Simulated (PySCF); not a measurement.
## NMR shielding calculation, with input and output: C₉H₁₆

- system: C₉H₁₆
- method: GIAO PBE0/pcSseg-1 NMR shielding, non-relativistic, gas phase (PySCF 2.14.0)

The geometry comes from this level: GFN2-xTB. Figures and captions count atoms from 1; the log counts them from 0 in places.

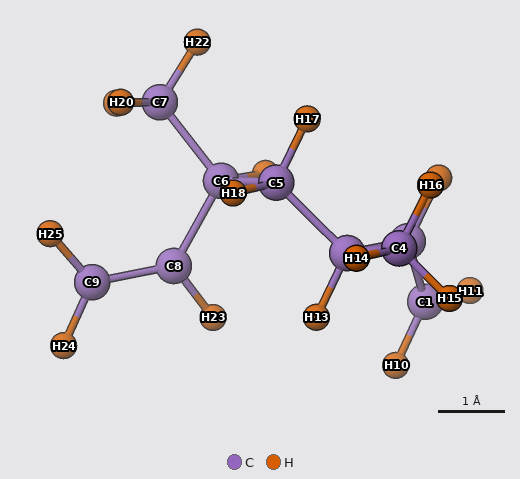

Fig. 1: The structure as given in the input (ball-and-stick view, seen at a tilt; atoms are numbered from 1 in the order of the input).

Key numbers

- outcome: converged
- total energy: −352.062295 hartree
- HOMO: −7.29 eV
- LUMO: 0.42 eV
- dipole moment: 0.42 D
- isotropic shielding, C: 32.1 to 165.8 ppm
- isotropic shielding, H: 25.0 to 30.8 ppm
- hardware: 1 CPU thread, shared host
- wall time: 43 s
- peak memory: 1.3 GiB

Input
```
{"job": {"xc": "PBE0", "basis": "pcSseg-1", "kind": "nmr", "pop": false}, "charge": 0, "multiplicity": 1}
C      2.544104    -0.896200     1.111684
C      2.046565    -0.364022     0.011657
C      1.097351     0.795280    -0.024111
C      1.782826     1.993761    -0.687124
C     -0.174891     0.429741    -0.799178
C     -0.928660    -0.782365    -0.223953
C     -2.080414    -1.158083    -1.154995
C     -1.377626    -0.497038     1.182081
C     -2.577354    -0.089583     1.551688
H      2.282829    -0.524606     2.089616
H      3.233883    -1.723226     1.088426
H      2.329695    -0.753767    -0.958465
H      0.827199     1.072497     0.999184
H      1.115014     2.852239    -0.702450
H      2.683434     2.264706    -0.140703
H      2.060927     1.754737    -1.711692
H      0.095653     0.209814    -1.835339
H     -0.847463     1.290789    -0.804305
H     -0.227856    -1.624822    -0.181762
H     -2.726883    -0.303182    -1.337165
H     -2.674731    -1.958798    -0.721258
H     -1.691306    -1.497080    -2.112777
H     -0.610734    -0.636943     1.933148
H     -2.812105     0.104670     2.585016
H     -3.380391     0.065628     0.851910
```

The first line tells a small driver script what to run in PySCF; the rest is the geometry in Å.

Launched with:
```bash
OMP_NUM_THREADS=1 python <driver script> task.json out
```

The program's output
```
coarse grid: 19696 points
cycle   1  E = -351.9343530180  dE =  8.668e-01  |g| = 4.990e-01  |ddm| = 4.276e+00
cycle   2  E = -351.9340245890  dE =  3.284e-04  |g| = 5.136e-01  |ddm| = 9.294e-01
cycle   3  E = -352.0044968326  dE = -7.047e-02  |g| = 3.672e-02  |ddm| = 4.950e-01
cycle   4  E = -352.0045109607  dE = -1.413e-05  |g| = 3.560e-02  |ddm| = 6.649e-02
cycle   5  E = -352.0048286361  dE = -3.177e-04  |g| = 6.055e-03  |ddm| = 3.320e-02
cycle   6  E = -352.0048371609  dE = -8.525e-06  |g| = 1.599e-03  |ddm| = 6.569e-03
final grid: 186824 points
cycle   7  E = -352.0622647730  dE = -8.334e-05  |g| = 1.070e-02  |ddm| = 5.329e-02
cycle   8  E = -352.0622595937  dE =  5.179e-06  |g| = 1.163e-02  |ddm| = 2.030e-02
cycle   9  E = -352.0622949772  dE = -3.538e-05  |g| = 9.522e-04  |ddm| = 1.107e-02
cycle  10  E = -352.0622951675  dE = -1.903e-07  |g| = 4.349e-04  |ddm| = 1.272e-03
cycle  11  E = -352.0622952126  dE = -4.508e-08  |g| = 1.056e-04  |ddm| = 3.837e-04
cycle  12  E = -352.0622952152  dE = -2.624e-09  |g| = 2.989e-05  |ddm| = 1.221e-04
cycle  13  E = -352.0622952154  dE = -2.185e-10  |g| = 4.375e-06  |ddm| = 3.030e-05
```

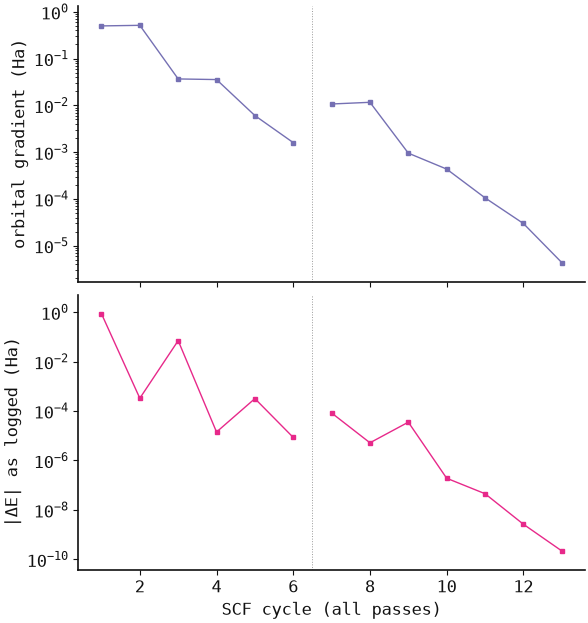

Fig. 2: Convergence of the self-consistent field: orbital gradient and size of the energy change against the SCF cycle. The dotted line marks the change from a coarse to the final integration grid. The first 6 cycles use a coarse grid, the final grid takes over at cycle 7, and the field converges after 13 cycles in all.

```
converged SCF energy = -352.0622952154

GIAO shielding tensors (ppm)
atom      isotropic    diamagn.    paramagn.     s11        s22        s33       span
  0 C       66.580     254.669    -188.089    -45.809     87.100    158.451    204.260
  1 C       32.061     259.037    -226.976    -91.046     42.123    145.105    236.151
  2 C      144.453     246.038    -101.585    134.895    140.747    157.718     22.823
  3 C      161.584     246.708     -85.124    143.643    154.560    186.548     42.904
  4 C      134.758     251.907    -117.149    115.928    128.225    160.122     44.193
  5 C      150.613     248.267     -97.654    140.289    153.647    157.903     17.614
  6 C      165.824     246.995     -81.171    147.602    162.310    187.560     39.958
  7 C       33.517     257.963    -224.446    -96.001     34.938    161.614    257.615
  8 C       68.930     254.617    -185.687    -45.544     78.780    173.553    219.097
  9 H       26.260      32.883      -6.623     22.396     25.744     30.640      8.244
 10 H       26.410      29.496      -3.086     23.204     25.268     30.759      7.555
 11 H       25.842      33.695      -7.852     22.695     25.947     28.885      6.190
 12 H       29.522      35.266      -5.744     26.149     30.068     32.349      6.200
 13 H       30.610      30.371       0.239     26.216     28.491     37.124     10.908
 14 H       30.570      29.169       1.401     26.033     28.262     37.417     11.384
 15 H       30.838      30.578       0.260     27.267     29.072     36.174      8.908
 16 H       30.408      35.838      -5.430     25.887     31.643     33.693      7.806
 17 H       30.606      35.628      -5.022     26.581     31.630     33.607      7.026
 18 H       29.467      34.661      -5.194     25.005     29.646     33.750      8.744
 19 H       30.481      31.810      -1.330     27.448     28.452     35.542      8.094
 20 H       30.642      29.966       0.676     26.393     27.768     37.766     11.373
 21 H       30.700      30.475       0.225     26.117     29.015     36.967     10.850
 22 H       25.016      34.949      -9.933     22.486     22.981     29.580      7.095
 23 H       26.313      30.117      -3.804     23.555     25.204     30.180      6.625
 24 H       26.382      32.634      -6.252     22.795     24.767     31.585      8.791
```

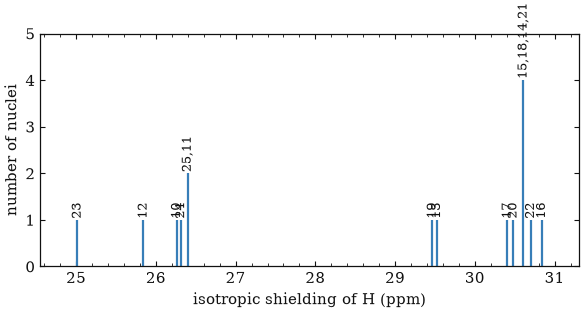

Fig. 3: Isotropic shieldings of the hydrogen nuclei in this fixed geometry, labelled by atom number; shielding grows to the right, so chemical shift grows to the left. The least shielded is H23 (25.0 ppm), the most shielded H16 (30.8 ppm).

Hardware: one thread of Arm Neoverse V1. The machine was shared with other jobs.
